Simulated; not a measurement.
# Calculations on CH5AlCl2

Part 1: Relaxation

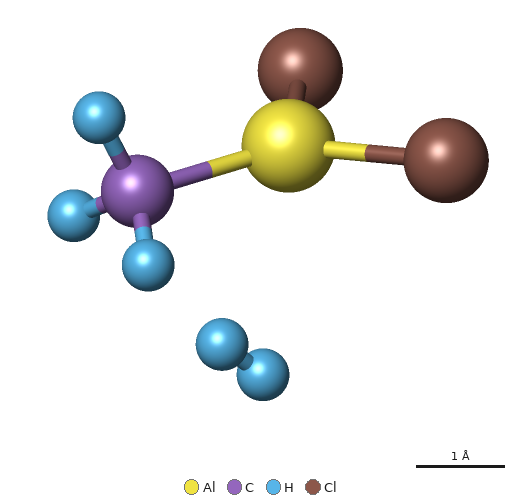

CH5AlCl2, before the relaxation. Style: ball-and-stick. Shown at a tilt.

The run was meant to prepare an end point of a later path (reaction) calculation, from a guessed geometry; whether the relaxed structure still is that end point isn't judged here.

These are results of an electronic-structure code, RKS B3LYP-D4/def2-SVP, not measurements.

Input
```yaml
crystal:
  periodic: [false, false, false]
  atoms:
    - { symbol: Al, position_ang: [0.01297, 0.171417, 0.200083] }
    - { symbol: C, position_ang: [0.011864, 0.166858, 2.158797] }
    - { symbol: H, position_ang: [-0.936941, -0.223756, 2.558901] }
    - { symbol: H, position_ang: [0.848006, -0.433101, 2.552188] }
    - { symbol: H, position_ang: [0.134757, 1.192321, 2.549687] }
    - { symbol: Cl, position_ang: [1.805879, 0.075492, -0.901328] }
    - { symbol: Cl, position_ang: [-1.766227, 0.38275, -0.906582] }
    - { symbol: H, position_ang: [-0.312222, -2.49885, 0.807935] }
    - { symbol: H, position_ang: [-0.226287, -1.976831, 1.296019] }
basis:
  gaussian: { orbitals: def2-SVP }
hamiltonian:
  xc: b3lyp
  dispersion: d4
relax:
  f_tol: 0.03
  max_steps: 50
```

Launched with:
```bash
dft run input.yaml --threads 2 --pin off --max-ram 3072MiB --backend cpu --events-out ev --progress --plain --runs-dir out
```

> What does the optimiser find from here?

Over 15 accepted moves (20 points after the start) the energy falls by 3.95 kcal/mol. The largest force component goes from 1.2 to 0.01 eV/Å. The line search rejected the trial steps at points 3, 7, 10, 17, 19 of the run, counted from 0. The forces were under the threshold at step 18 (counted from 0), but the run went on from there. H9 moves most after the best rigid fit: 0.85 Å. Largest moves by element: H 0.85 Å, Cl 0.29 Å, Al 0.22 Å, C 0.19 Å. Among the contacts that change: H8–H9 0.720 → 0.763 Å, Al1–C2 1.959 → 1.935 Å, Al1–Cl6 2.106 → 2.112 Å. The run took 52 s on 2 threads of Arm Neoverse V1, with other jobs on the host, peak memory 0.19 GiB.

History of the run:

```json
{"step": "0", "E − E(0), kcal/mol": "0.00", "largest force component, eV/Å": "1.2408", "note": ""}
{"step": "1", "E − E(0), kcal/mol": "-2.30", "largest force component, eV/Å": "0.2771", "note": ""}
{"step": "2", "E − E(0), kcal/mol": "-2.51", "largest force component, eV/Å": "0.8611", "note": ""}
{"step": "3", "E − E(0), kcal/mol": "-0.55", "largest force component, eV/Å": "1.0089", "note": "rejected"}
{"step": "4", "E − E(0), kcal/mol": "-2.98", "largest force component, eV/Å": "0.1235", "note": ""}
{"step": "5", "E − E(0), kcal/mol": "-3.14", "largest force component, eV/Å": "0.0638", "note": ""}
{"step": "6", "E − E(0), kcal/mol": "-3.32", "largest force component, eV/Å": "0.1204", "note": ""}
{"step": "7", "E − E(0), kcal/mol": "-3.23", "largest force component, eV/Å": "0.3611", "note": "rejected"}
{"step": "8", "E − E(0), kcal/mol": "-3.38", "largest force component, eV/Å": "0.3595", "note": ""}
{"step": "9", "E − E(0), kcal/mol": "-3.46", "largest force component, eV/Å": "0.2060", "note": ""}
{"step": "10", "E − E(0), kcal/mol": "-2.76", "largest force component, eV/Å": "1.0508", "note": "rejected"}
{"step": "11", "E − E(0), kcal/mol": "-3.61", "largest force component, eV/Å": "0.1178", "note": ""}
{"step": "12", "E − E(0), kcal/mol": "-3.69", "largest force component, eV/Å": "0.1291", "note": ""}
{"step": "13", "E − E(0), kcal/mol": "-3.85", "largest force component, eV/Å": "0.0565", "note": ""}
{"step": "14", "E − E(0), kcal/mol": "-3.86", "largest force component, eV/Å": "0.0502", "note": ""}
{"step": "15", "E − E(0), kcal/mol": "-3.90", "largest force component, eV/Å": "0.0969", "note": ""}
{"step": "16", "E − E(0), kcal/mol": "-3.93", "largest force component, eV/Å": "0.1082", "note": ""}
{"step": "17", "E − E(0), kcal/mol": "-3.80", "largest force component, eV/Å": "0.6128", "note": "rejected"}
{"step": "18", "E − E(0), kcal/mol": "-3.95", "largest force component, eV/Å": "0.0065", "note": ""}
{"step": "19", "E − E(0), kcal/mol": "-3.94", "largest force component, eV/Å": "0.1606", "note": "rejected"}
{"step": "20", "E − E(0), kcal/mol": "-3.95", "largest force component, eV/Å": "0.0104", "note": ""}
```

The structure at the end:

```xyz
9

Al    0.0010    0.0286    0.3668
C     0.0169    0.3174    2.2798
H    -0.9135   -0.0387    2.7507
H     0.8718   -0.1873    2.7581
H     0.1061    1.3956    2.4996
Cl    1.7955   -0.1542   -0.7312
Cl   -1.7873    0.1580   -0.7515
H    -0.6343   -2.2878    0.5156
H     0.1157   -2.3752    0.6278
```

The end point in the same view:

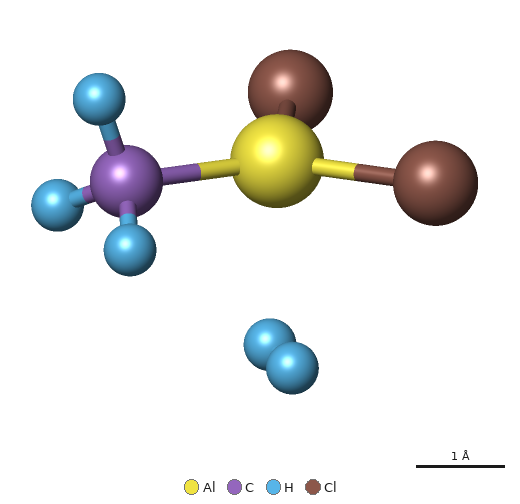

Limits of the set-up: the start holds two separate molecules, 2.3 Å apart at their closest, whose relative position is a soft coordinate.

Part 2: Relaxation

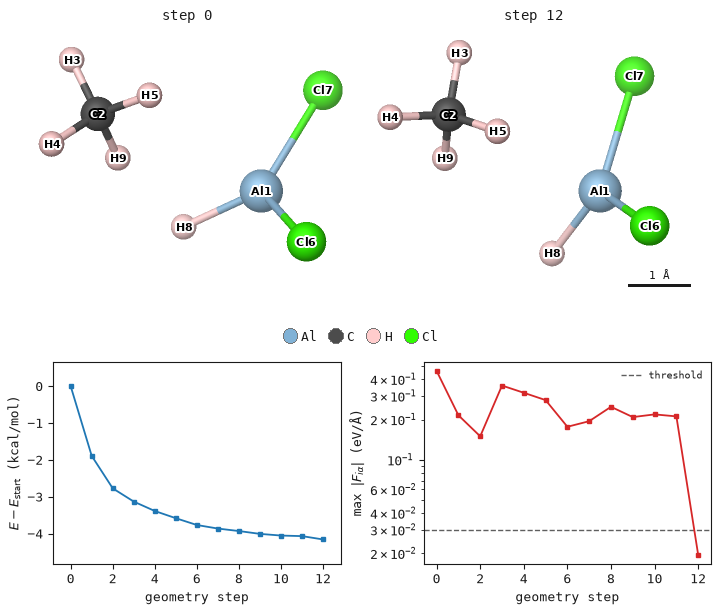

First and last geometry of a relaxation of CH$_{5}$AlCl$_{2}$, with the history of the run. A ball-and-stick model, seen from a free direction.

The run was meant to prepare an end point of a later path (reaction) calculation, from a guessed geometry; whether the relaxed structure still is that end point isn't judged here.

Level of theory: RKS B3LYP-D4/def2-SVP. (no spin polarisation; force threshold 0.03 eV/Å; at most 50 steps)

> Did the run converge, and what did it change?

It converged. The atom that moves furthest after the best rigid fit is H3 (0.70 Å). Largest moves by element: H 0.70 Å, Cl 0.61 Å, Al 0.12 Å, C 0.08 Å. Near-neighbour distances that change, for instance: Al1–C2 3.166 → 2.994 Å, Al1–Cl6 2.101 → 2.107 Å, C2–H9 1.109 → 1.103 Å. Over 12 geometry steps the energy falls by 4.16 kcal/mol. The largest force component goes from 0.46 to 0.019 eV/Å. The run took 32 s on 2 threads of Arm Neoverse V1, with other jobs on the host, peak memory 0.19 GiB.

Part 3: Path

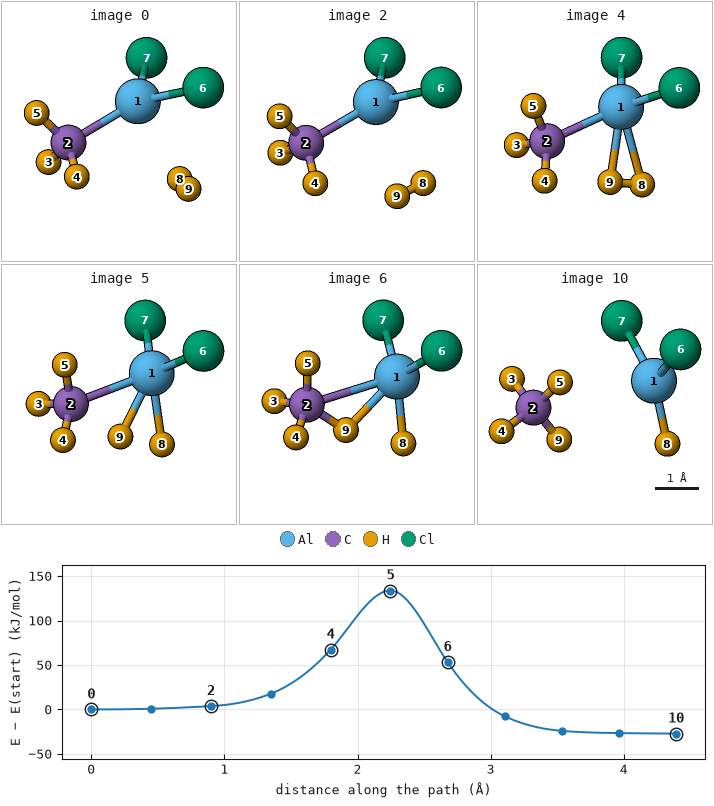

A search for the minimum-energy path of CH5AlCl2, made up at the start of CH3AlCl2 and H2 by the nudged elastic band. Images are numbered from 0 (start) to 10 (end). The picture is a ball-and-stick view, seen at a tilt.

Level of theory: RKS B3LYP-D4/def2-SVP. Set-up: 9 movable images; climbing image; force threshold 0.05 eV/Å; iteration limit 60; starting path through a guess of the saddle point.

What happens along the path, and what is the barrier?

The highest point, image 5, lies 133.8 kJ/mol above the start and 160.9 kJ/mol above the end; the end is at −27.1 kJ/mol relative to the start. Breaking: Al1–C2 (1.93 → 2.10 at the top → 2.99 Å), H8–H9 (0.76 → 1.08 at the top → 2.62 Å). Forming: Al1–H8 (2.41 → 1.73 at the top → 1.56 Å), C2–H9 (3.16 → 1.50 at the top → 1.10 Å). The band converged in 9 iterations. The largest component of the band force went from 9.2 to 0.029 eV/Å. The climbing image converged on the top of the path. Its vibrational analysis gives one imaginary mode (1426i cm⁻¹), as a transition state must have.

Limits of the set-up: the start holds two separate molecules, 2.4 Å apart at their closest, whose relative position is a soft coordinate.

Cost: 3.3 min on 2 threads of Arm Neoverse V1, with other jobs on the host, peak memory 0.19 GiB.
